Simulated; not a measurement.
# BSiH4O2F (SMILES O[SiH2]B(O)F): BHLYP/def2-SVP

Aim: the vertical singlet–triplet gap of BSiH4O2F at BHLYP/def2-SVP, from 2 runs. 

The results are computed with an electronic-structure code.

127 further runs of the same task are left out: 127 set aside as unsound or not needed. Runs told in other sessions of the task aren't counted.

## 1. The system as given

The species is BSiH4O2F (9 atoms), meant as a singlet with charge 0. As SMILES, `O[SiH2]B(O)F`. The coordinates come from a PBE0-D4/def2-TZVP relaxation. This is one conformer, not always the lowest.

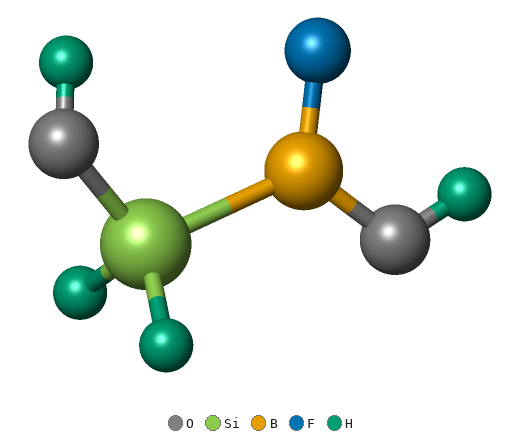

The structure, seen from a chosen angle (oxygen grey, silicon green, boron amber, fluorine blue, hydrogen teal).

## 2. The energy at BHLYP/def2-SVP

Input file run.yaml:

```yaml
basis:
  gaussian:
    orbitals: def2-SVP
crystal:
  periodic: [false, false, false]
  atoms:
    - {symbol: O, position_ang: [1.152500, 0.650100, 1.703000]}
    - {symbol: Si, position_ang: [0.837600, -0.439800, 0.500200]}
    - {symbol: B, position_ang: [-0.701500, 0.194000, -0.670900]}
    - {symbol: O, position_ang: [-0.968000, -0.381600, -1.859000]}
    - {symbol: F, position_ang: [-1.488500, 1.196900, -0.250400]}
    - {symbol: H, position_ang: [0.401000, 1.098100, 2.092900]}
    - {symbol: H, position_ang: [2.093300, -0.579800, -0.278100]}
    - {symbol: H, position_ang: [0.493300, -1.781600, 1.056300]}
    - {symbol: H, position_ang: [-1.731300, -0.002600, -2.311100]}
output: {orbitals: {seedname: orbitals}}
accuracy: high
hamiltonian:
  xc: {name: BHLYP}
```

Command:

```console
$ dft run run.yaml --threads 1 --pin off --max-ram 3480MiB --events-out events.jsonl --progress --plain --runs-dir runs
```

The program printed:

```text
Warning: RAYON_NUM_THREADS=1 ignored (pool sized by the plan → 1); use --threads N
Functional definition: BHLYP
  name "BHLYP"
  parameter a = 0.5
  exchange = (1 - a)*b88_x + a*exact_x
  correlation = lyp_c
2070 factors; integrals over basis functions are off by at most 6.6e-9 eV
mean field evaluation 1: about -15416.1204 eV, gradient 5.8e1 eV
mean field evaluation 2: about -15414.4533 eV, gradient 6.6e1 eV
mean field evaluation 4: about -15421.7283 eV, gradient 1.7e0 eV
mean field evaluation 8: about -15422.1538 eV, gradient 2.0e-1 eV
mean field evaluation 16: about -15422.1540 eV, gradient 7.3e-5 eV
mean field -15422.15397380 eV, -566.7537050258 hartree, gradient 9.3e-8 eV, S^2 0.000000; 0 other end points of the search recorded, 0 dependent functions left out
reference -15422.15400108 eV, -566.7537060282 hartree; 24, 24 occupied and 70, 70 virtual orbitals, 2070 factors
Total energy: -15422.15400108 eV, -566.7537060282 hartree
```

It took 9.3 s on 1 thread of Arm Neoverse V2, shared host; peak memory 0.32 GiB.

## 3. The triplet, same level

Input file molecule.yaml:

```yaml
crystal:
  periodic: [false, false, false]
  atoms:
    - {symbol: O, position_ang: [1.152500, 0.650100, 1.703000]}
    - {symbol: Si, position_ang: [0.837600, -0.439800, 0.500200]}
    - {symbol: B, position_ang: [-0.701500, 0.194000, -0.670900]}
    - {symbol: O, position_ang: [-0.968000, -0.381600, -1.859000]}
    - {symbol: F, position_ang: [-1.488500, 1.196900, -0.250400]}
    - {symbol: H, position_ang: [0.401000, 1.098100, 2.092900]}
    - {symbol: H, position_ang: [2.093300, -0.579800, -0.278100]}
    - {symbol: H, position_ang: [0.493300, -1.781600, 1.056300]}
    - {symbol: H, position_ang: [-1.731300, -0.002600, -2.311100]}
basis:
  gaussian:
    orbitals: def2-SVP
output: {orbitals: {seedname: orbitals}}
hamiltonian:
  xc: {name: BHLYP}
accuracy: high
magnetization:
  spin_polarized: true
  initial_magnetization: 2
```

Command:

```console
$ dft run molecule.yaml --threads 1 --pin off --max-ram 3480MiB --events-out events.jsonl --progress --plain --runs-dir runs
```

The program printed:

```text
Warning: RAYON_NUM_THREADS=1 ignored (pool sized by the plan → 1); use --threads N
Functional definition: BHLYP
  name "BHLYP"
  parameter a = 0.5
  exchange = (1 - a)*b88_x + a*exact_x
  correlation = lyp_c
2070 factors; integrals over basis functions are off by at most 6.6e-9 eV
mean field evaluation 1: about -15410.7421 eV, gradient 4.0e1 eV
mean field evaluation 2: about -15408.4475 eV, gradient 4.7e1 eV
mean field evaluation 4: about -15416.3150 eV, gradient 2.1e0 eV
mean field evaluation 8: about -15416.4306 eV, gradient 2.8e-1 eV
mean field evaluation 16: about -15416.4347 eV, gradient 6.5e-3 eV
mean field evaluation 32: about -15416.4347 eV, gradient 2.8e-7 eV
mean field -15416.43472429 eV, -566.5435264829 hartree, gradient 4.2e-8 eV, S^2 2.007292; 2 other end points of the search recorded, 0 dependent functions left out
reference -15416.43475135 eV, -566.5435274775 hartree; 25, 23 occupied and 69, 71 virtual orbitals, 2070 factors
Total energy: -15416.43475135 eV, -566.5435274775 hartree
```

Run time: 20 s. Hardware: 1 thread of Arm Neoverse V2, shared host; peak memory 0.46 GiB.

## 4. Results

Level: BHLYP/def2-SVP.

| quantity | value |
| --- | --- |
| singlet: total energy | -566.75371 Eh |
| singlet: HOMO energy | -9.39 eV |
| singlet: LUMO energy | 0.77 eV |
| singlet: HOMO–LUMO gap | 10.15 eV |
| triplet: total energy | -566.54353 Eh |
| triplet: HOMO energy (highest over α and β) | -3.84 eV |
| triplet: ⟨S²⟩ | 2.007 |
| vertical energy of the triplet above the singlet | 5.719 eV |

In words: At this shape the triplet lies 5.72 eV (132 kcal/mol) above the singlet.
